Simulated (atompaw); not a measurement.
# Er: generating and testing a PAW (atompaw) potential

Task: generate the file, and judge it by its logarithmic derivatives, its ghosts and its cutoff.

Program: atompaw 4.2.0.5. Reference atom: PBEsol, scalar-relativistic, spherical and spin-unpolarised. All values are calculated.

## 1. Starting point

The settings as typed:

| Property | Result |
| --- | --- |
| element | erbium (Er, Z = 68) |
| type | PAW |
| frozen core | [Kr] 4d10 |
| valence charge | 22 |
| reference configuration | 4f12 5s2 5p6 5d0 6s0 6p0 (charge +2) |
| partial waves | 5s (bound): rc 1.55 bohr; 6s (bound, empty): rc 2.30 bohr; 5p (bound): rc 1.80 bohr; 6p (bound, empty): rc 3.00 bohr; 5d (bound, empty): rc 3.00 bohr; 5d channel at -0.45 Ry: rc 3.00 bohr; 4f (bound): rc 1.15 bohr; 4f channel at 2.4 Ry: rc 1.15 bohr |
| local potential | bessel scheme, radius 2.10 bohr |
| core correction | smooth core density matched at 2.15 bohr |
| augmentation charge | sinc compensation charge, radius 2.70 bohr; PAW radius 3.00 bohr; waves and projectors: custom rrkj vanderbiltortho |

An earlier all-electron run gives the scale for the radii.

All-electron outer shells of the reference configuration (PBEsol, scalar-relativistic, ld1.x):

```
shell  level (eV)  outermost node (bohr)  outermost maximum (bohr)
   4p     -328.47                   0.27                      0.49
   4d     -179.48                   0.25                      0.51
   5s      -66.37                   0.60                      1.11
   5p      -40.80                   0.65                      1.28
   4f      -17.46                      –                      0.51
   6s      -14.69                   1.50                      2.95
   5d      -13.41                   0.73                      1.88
   6p      -10.13                   1.80                      3.69
```

## 2. Generation

Contents of Er.input:

```
Er 68
GGA-PBESOL scalarrelativistic loggrid 2001 logderivrange -7 5 301
6 6 5 4 0 0
6 0 0
6 1 0
5 2 0
4 3 12
0 0 0
c
c
c
c
v
v
c
c
c
v
v
c
c
v
v
3
3.00 2.70 2.10 2.15
n
n
y
-0.45
n
y
2.4
n
custom rrkj vanderbiltortho sinc
bessel
1.55
2.30
1.80
3.00
3.00
3.00
1.15
1.15
PWSCFOUT
UPFDX 0.0125d0 UPFXMIN -7.d0 UPFZMESH 68.d0
END
```

On the command line:

```bash
$ atompaw < Er.input > Er.log
```

Output in the file Er (summary file):

```text
 Completed calculations for Er (AE)

 Exchange-correlation type: GGA, Perdew-Burke-Ernzerhof modified (PBEsol)

 Radial integration grid is logarithmic 
 r0 =   9.9947729E-05 h =   6.7964456E-03   n =      2001 rmax =   8.0000000E+01

 Scalar relativistic calculation

 AEatom converged in  36 iterations
   nz     =  68.00
   delta  =       2.417608017976E-15

 All Electron Orbital energies:         
  n  l      occupancy      energy
  1  0      2.0000000E+00 -4.2165233E+03
  2  0      2.0000000E+00 -7.0925119E+02
  3  0      2.0000000E+00 -1.5970591E+02
  4  0      2.0000000E+00 -3.2321185E+01
  5  0      2.0000000E+00 -4.8778937E+00
  6  0      0.0000000E+00 -1.0798820E+00
  2  1      6.0000000E+00 -6.2746339E+02
  3  1      6.0000000E+00 -1.3483201E+02
  4  1      6.0000000E+00 -2.4141795E+01
  5  1      6.0000000E+00 -2.9991767E+00
  6  1      0.0000000E+00 -7.4463717E-01
  3  2      1.0000000E+01 -1.0369760E+02
  4  2      1.0000000E+01 -1.3191500E+01
  5  2      0.0000000E+00 -9.8539499E-01
  4  3      1.2000000E+01 -1.2836686E+00

 Total energy
   Total                    :   -26163.02022293528353

 ---
 Completed calculations for Er (SC)

 Exchange-correlation type: GGA, Perdew-Burke-Ernzerhof modified (PBEsol)

 Radial integration grid is logarithmic 
 r0 =   9.9947729E-05 h =   6.7964456E-03   n =      2001 rmax =   8.0000000E+01

 Scalar relativistic calculation

 SCatom converged in   6 iterations
   nz     =  68.00
   delta  =       1.365057220292E-16

 Valence Electron Orbital energies:         
  n  l      occupancy      energy
   5  0      2.0000000E+00 -4.8778937E+00
   6  0      0.0000000E+00 -1.0798820E+00
   5  1      6.0000000E+00 -2.9991767E+00
   6  1      0.0000000E+00 -7.4463717E-01
   5  2      0.0000000E+00 -9.8539499E-01
   4  3      1.2000000E+01 -1.2836686E+00

 Total energy
   Total                    :   -26163.02022293099799
   Valence                  :     -876.39543650300266

 PAW parameters: 
       lmax =            3
         rc =    3.0020980371954722     
        irc =         1518
   rc_shape =    2.7111181019884247     
    rc_vloc =    2.1083003628435772     
    rc_core =    2.1517304978353970     
   Vloc: truncated form - Vps(r)=A.sin(qr)/r for r<rc
   Projector type: RRKJ pseudization + Vanderbilt ortho.
   Sinc^2 compensation charge shape zeroed at   2.7111E+00

 Number of basis functions     8
 No.   n  nodes  l      Energy         Cp coeff         Occ
  1    5    4    0   -0.4877894E+01 -0.3797120E-01  0.2000000E+01
  2    6    5    0   -0.1079882E+01 -0.2726540E+01  0.0000000E+00
  3    5    3    1   -0.2999177E+01 -0.5293461E+00  0.6000000E+01
  4    6    4    1   -0.7446372E+00  0.8823308E+01  0.0000000E+00
  5    5    2    2   -0.9853950E+00 -0.5214112E+02  0.0000000E+00
  6  999    3    2   -0.4500000E+00 -0.3642827E-01  0.0000000E+00
  7    4    0    3   -0.1283669E+01 -0.2395680E+00  0.1200000E+02
  8  999    1    3    0.2400000E+01 -0.1633093E-02  0.0000000E+00

 Eigenvalues of overlap operator (in the basis of projectors):
    1        3.16189481E-03
    2        2.45849005E-02
    3        4.23708810E-02
    4        4.38789406E-01
    5        1.01529353E+01
    6        1.17664800E+01
    7        5.32402993E+01
    8        1.54190341E+02

 Orbital leakage outside PAW augmentation regions
   orb  is_core?  %out_of_sphere
   1 0    T           0.00
   2 0    T          -0.00
   3 0    T          -0.00
   4 0    T           0.00
   5 0    F           0.15
   6 0    F          58.84
   2 1    T           0.00
   3 1    T           0.00
   4 1    T           0.00
   5 1    F           1.21
   6 1    F          81.57
   3 2    T          -0.00
   4 2    T           0.00
   5 2    F          24.58
   4 3    F           0.46

 Summary of PAW energies
   Total valence energy     :   -876.39664675201402
   Smooth energy            :     90.36169918544607
   One center               :   -966.75834593746004
   Smooth kinetic           :    136.69686731188051
   Vloc energy              :    -26.31439789838212
   Smooth exch-corr         :    -24.13840340242043
   One-center xc            :   -522.14166670135569
```

It took 7.5 s on 1 thread of Intel Xeon 6975P-C, shared host.

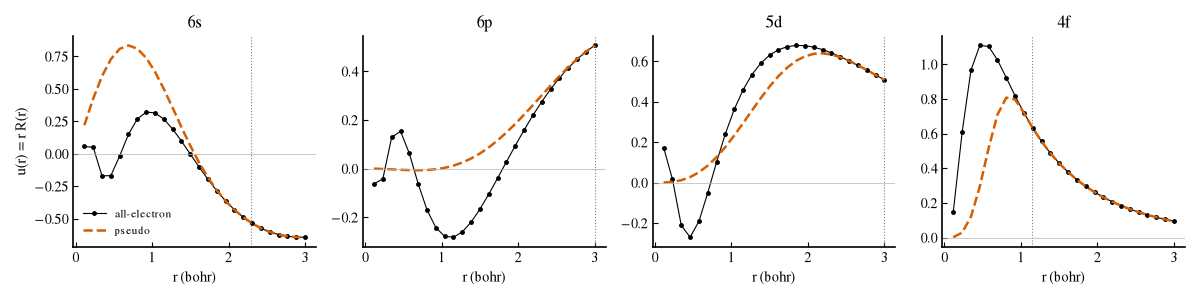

All-electron and pseudo partial waves (6s, 6p, 5d, 4f), with the matching radii dotted. The curves join 26 sampled radii, too few to resolve the innermost nodes.

## 3. Does it scatter like the atom?

Taken from the files of the generation run. The phase is arctan(r·u′/u) with u = r·R, unwrapped, with energies in Ry. A pole is an energy at which the radial function vanishes at the test radius. The pseudo phase is shifted by a multiple of π to meet the all-electron one at the reference energy. Levels narrower than the energy grid can be missing from the poles. The last column is the largest difference on the grid between −1 and +1 Ry.

| channel | radius (bohr) | reference (Ry) | poles AE | poles PS | window around the reference with phases within 0.05 rad (Ry) | largest difference near zero (rad) |
| --- | --- | --- | --- | --- | --- | --- |
| s | 3.00 | -1.08 | -4.85, 0.92 | -4.85, 0.92 | below 3.8 | 0.000 |
| p | 3.00 | -0.74 | -2.91, 2.23 | -2.91, 1.64 | below 1.2 | 0.046 |
| d | 3.00 | -0.99 | -0.41, 4.53 | -0.41, 4.65 | the whole range | 0.001 |
| f | 3.00 | -1.28 | -1.25, 2.32 | -1.25, 2.32 | below 4.4 | 0.007 |

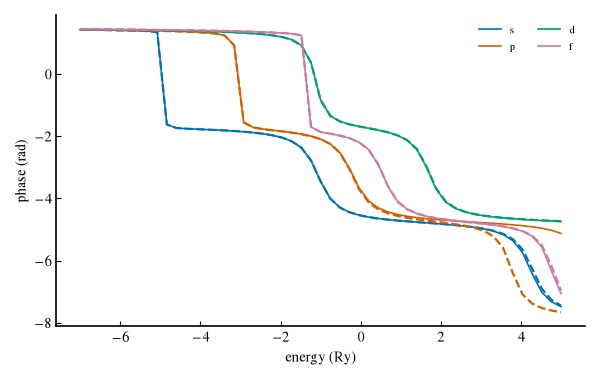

Phases by channel: all-electron solid, pseudo dashed.

## 4. Plane-wave convergence, by spherical Bessel functions

This step uses the generator's waves and projectors in a separate script. Basis: spherical Bessel functions vanishing at 20 bohr, q² up to the cutoff; potential fixed at the reference.

All-electron valence levels (Ry): 5s -4.8779, 6s -1.0799, 5p -2.9992, 6p -0.7446, 5d -0.9854, 4f -1.2837. The lowest levels of each channel (Ry) by cutoff; the last column sums, over occupied levels, occupation times the distance from the level at 400 Ry. A positive value at high cutoff is not a bound level.

| cutoff (Ry) | s #1 | s #2 | p #1 | p #2 | d #1 | f #1 | Σ f·Δε (mRy) |
| --- | --- | --- | --- | --- | --- | --- | --- |
| 8 | -4.8248 | -1.0211 | -2.2494 | -0.7445 | -0.9776 | -0.2851 | 16586.6 |
| 18 | -4.8755 | -1.0790 | -2.9880 | -0.7446 | -0.9853 | -0.2879 | 12020.3 |
| 30 | -4.8777 | -1.0798 | -2.9989 | -0.7447 | -0.9854 | -0.3026 | 11774.8 |
| 50 | -4.8778 | -1.0799 | -2.9991 | -0.7447 | -0.9854 | -0.9188 | 4377.9 |
| 80 | -4.8778 | -1.0799 | -2.9991 | -0.7447 | -0.9854 | -1.2550 | 343.1 |
| 120 | -4.8778 | -1.0799 | -2.9992 | -0.7447 | -0.9854 | -1.2817 | 23.1 |
| 160 | -4.8779 | -1.0799 | -2.9992 | -0.7447 | -0.9854 | -1.2833 | 3.8 |
| 180 | -4.8779 | -1.0799 | -2.9992 | -0.7447 | -0.9854 | -1.2834 | 2.6 |
| 230 | -4.8779 | -1.0799 | -2.9992 | -0.7447 | -0.9854 | -1.2835 | 0.8 |
| 300 | -4.8779 | -1.0799 | -2.9992 | -0.7447 | -0.9854 | -1.2836 | 0.4 |
| 400 | -4.8779 | -1.0799 | -2.9992 | -0.7447 | -0.9854 | -1.2836 | 0.0 |

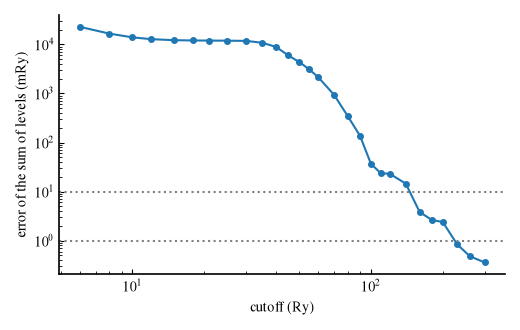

Occupation-weighted error of the valence levels against the cutoff; the dotted lines mark 10 and 1 mRy.

The sum stays within 10 mRy from 160 Ry and within 1 mRy from 230 Ry. The sum leaves out empty levels, which can need more. Ghost test: no level below the all-electron spectrum of its channel (s, p, d, f tested).

## 5. What came out

```
                                                quantity                                              value
               cutoffs for 10 and 1 mRy, occupied levels                                  160 Ry and 230 Ry
                                            bound ghosts                                         none found
largest phase difference near zero energy, channels read                                          0.046 rad
         lowest eigenvalue of the overlap (Bessel basis)                                          0.066 (s)
        share of valence orbitals outside the PAW sphere  5s 0 %, 6s 59 %, 5p 1 %, 6p 82 %, 5d 25 %, 4f 0 %
                                                UPF file                                            written
```

By its cutoff, 160 Ry for the looser tolerance, it is very hard. The slowest occupied level is 4f: taken alone it needs 160 Ry to come within 1 mRy, against 25 Ry for 5p. No bound ghost shows below the valence levels. Of the channels read, p scatters worst near zero energy, by up to 0.05 rad. In the p channel the atom's pole at 2.23 Ry sits lower, at 1.64 Ry, in the pseudo curve.
